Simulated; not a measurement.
# Single-point calculation, with input and output: C2H3AlF

- system: C2H3AlF, multiplicity 2
- method: wB97M-V/def2-SVP, UKS

The geometry was optimised with r2SCAN/def2-SVP.

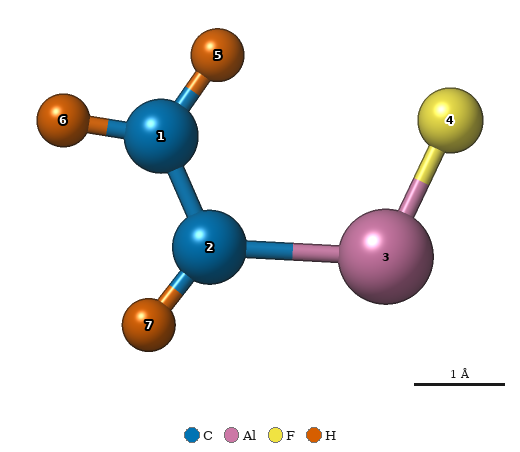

Figure 1. The structure (ball-and-stick view, seen on its broad side; atoms are numbered from 1 in the order of the input). Sticks mark near contacts.

### Input
```yaml
crystal:
  periodic: [false, false, false]
  atoms:
    - {symbol: C, position_ang: [0.439072, 0.015044, 1.278683]}
    - {symbol: C, position_ang: [-0.259099, -0.615868, 0.315411]}
    - {symbol: Al, position_ang: [-0.297668, 0.244370, -1.447256]}
    - {symbol: F, position_ang: [0.573724, 1.678171, -1.478017]}
    - {symbol: H, position_ang: [0.959353, 0.962604, 1.084994]}
    - {symbol: H, position_ang: [0.526911, -0.378130, 2.302211]}
    - {symbol: H, position_ang: [-0.759693, -1.561393, 0.566274]}
basis:
  gaussian:
    orbitals: def2-SVP
hamiltonian:
  xc: {name: wB97M-V}
magnetization:
  spin_polarized: true
  initial_magnetization: 1
```

Run as:
```bash
dft run in.yaml --threads 1 --pin off --max-ram 3480MiB --events-out events.jsonl --progress --plain --runs-dir runs
```

### What the program printed
```
Functional definition: wB97M-V
  name "wB97M-V"
  parameter omega = 0.3/bohr
  parameter cx = 0.15
  parameter cx01 = 1.007
  parameter cx10 = 0.259
  parameter css00 = 0.443
  parameter css04 = -1.437
  parameter css10 = -4.535
  parameter css20 = -3.390
  parameter css43 = 4.278
  parameter cos00 = 1.000
  parameter cos10 = 1.358
  parameter cos20 = 2.924
  parameter cos21 = -8.812
  parameter cos60 = -1.390
  parameter cos61 = 9.142
  parameter b = 6.0
  parameter c = 0.01
  gx(w, u) = 1 - cx + cx01*u + cx10*w
  gss(w, u) = css00 + css04*u^4 + css10*w + css20*w^2 + css43*w^4*u^3
  gos(w, u) = cos00 + cos10*w + (cos20 + cos21*u)*w^2 + (cos60 + cos61*u)*w^6
  exchange = spin_sum(e_x_unif_sr(omega)*gx(b97_w, b97_u_x)) + cx*exact_x_sr(omega) + exact_x_lr(omega)
  correlation = spin_sum(e_c_pw_mod_same_spin*gss(b97_w, b97_u_same))
      + integral(e_c_pw_mod_opposite_spin*gos(b97_w_opposite, b97_u_opposite)) + vv10(b, c)
736 factors; integrals over basis functions are off by at most 1.1e-3 eV
207 factors; integrals over basis functions are off by at most 1.0e-5 eV
mean field evaluation 1: about -11424.2633 eV, gradient 3.1e1 eV
mean field evaluation 2: about -11424.8369 eV, gradient 3.3e1 eV
mean field evaluation 4: about -11428.5344 eV, gradient 1.3e0 eV
mean field evaluation 8: about -11428.6367 eV, gradient 5.4e-2 eV
mean field evaluation 16: about -11428.6368 eV, gradient 7.3e-4 eV
mean field -11428.63679929 eV, -419.9946557657 hartree, gradient 6.9e-5 eV, S^2 0.752059; 0 other end points of the search recorded, 0 dependent functions left out
reference -11428.63684140 eV, -419.9946573131 hartree; 19, 18 occupied and 56, 57 virtual orbitals, 736 factors
Total energy: -11428.63684140 eV, -419.9946573131 hartree
```

### Summary

- outcome: converged
- total energy: −419.994657 hartree
- basis functions: 75
- ⟨S²⟩: 0.752
- SCF solution under orbital rotations: stable
- hardware: 1 thread of Arm Neoverse V1, 24 GiB of memory available, shared host
- wall time: 20 s
- peak memory: 0.31 GiB
